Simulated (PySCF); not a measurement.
**C2H14O3Si5: density, localisation and related maps**

| atom | x (Å) | y (Å) | z (Å) |
| --- | --- | --- | --- |
| C | 3.3040 | 0.3578 | 0.9756 |
| C | 2.9674 | -0.8950 | 0.7062 |
| Si | 1.2595 | -1.6253 | 1.0181 |
| O | 0.2655 | -0.4898 | 1.6120 |
| Si | -0.5432 | 0.8916 | 1.4258 |
| O | 0.0548 | 1.7405 | 0.1924 |
| Si | 0.6901 | 1.8320 | -1.2930 |
| O | -2.0891 | 0.5660 | 1.1400 |
| Si | -3.1826 | -0.3957 | 0.4039 |
| Si | -2.5456 | -0.7946 | -1.7722 |
| H | 4.2913 | 0.7540 | 0.7886 |
| H | 2.5907 | 1.0457 | 1.4012 |
| H | 3.7190 | -1.5513 | 0.2828 |
| H | 1.2728 | -2.6238 | 2.0894 |
| H | 0.7036 | -2.1625 | -0.2311 |
| H | -0.4372 | 1.6821 | 2.6275 |
| H | 0.9433 | 0.4944 | -1.8312 |
| H | -0.2925 | 2.5609 | -2.0958 |
| H | 1.9308 | 2.5870 | -1.1178 |
| H | -4.4074 | 0.3924 | 0.5980 |
| H | -3.2847 | -1.6006 | 1.2428 |
| H | -1.3625 | -1.6593 | -1.9118 |
| H | -2.2449 | 0.4049 | -2.5683 |
| H | -3.6146 | -1.4917 | -2.5049 |

Geometry: GFN2-xTB.

Method: PBE0/6-31G*, SCF density, gas phase, non-relativistic in PySCF.

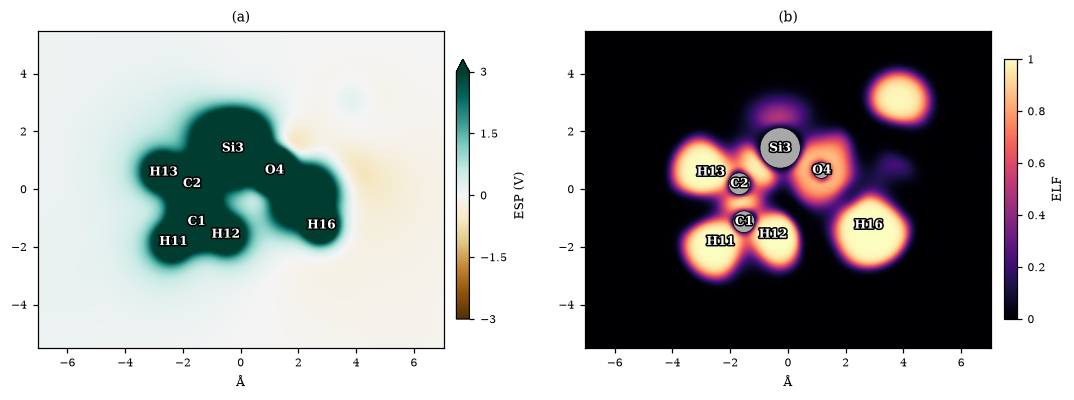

Figure 1. (a) molecular electrostatic potential; (b) electron localisation function on the plane of atoms C1, C2 and Si3. Grey discs cover the atomic cores in the ELF map.

**Interpret the plot.**

The section cuts through C, Si, O and H sites. C–C (1.32 Å): the ELF peaks at about 0.95 between the atoms; a short, multiple covalent bond. Si–O (1.62 Å): the ELF peaks at about 0.85 between the atoms; a short, strongly polar bond. C–Si (1.88 Å): the ELF peaks at about 0.95 between the atoms, as expected for localised, covalent bonding. C–H (1.08 Å): the ELF climbs to about 1 towards the hydrogen, as it does in any bond to H: an ordinary covalent bond to hydrogen. The ELF also peaks beside O4, away from the bonds: lone-pair regions. In this plane, outside the dense part of the molecule, the potential is most negative (−0.6 V) near O8, which lies off the plane.

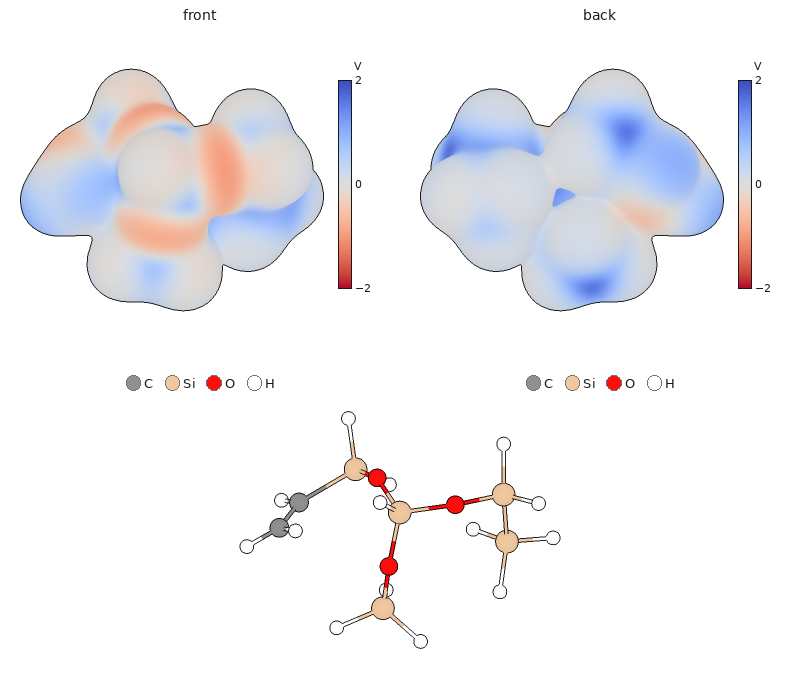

Figure 2. The electrostatic potential painted on the density surface at 0.002 e/bohr³, seen from the front and from behind; the colour scale runs from red (negative) to blue (positive). The bare structure is drawn below in the same view.

**Which sites attract a positive test charge, and which a negative one?**

A positive charge is drawn to the negative regions and a negative charge to the positive ones. The most negative region (about −0.9 V, or −21 kcal/mol for a unit charge) lies over O4 and O8, the most positive (about +1.5 V, or +35 kcal/mol for a unit charge) over Si3, Si5, Si7 and Si9.

Time and hardware: the PBE0/6-31G* NMR shielding run behind this (24 atoms in its input) needed 95 s of wall time on one thread of Intel Xeon Platinum 8259CL, with a peak memory of 0.96 GiB. The host was shared, so the time is rough.
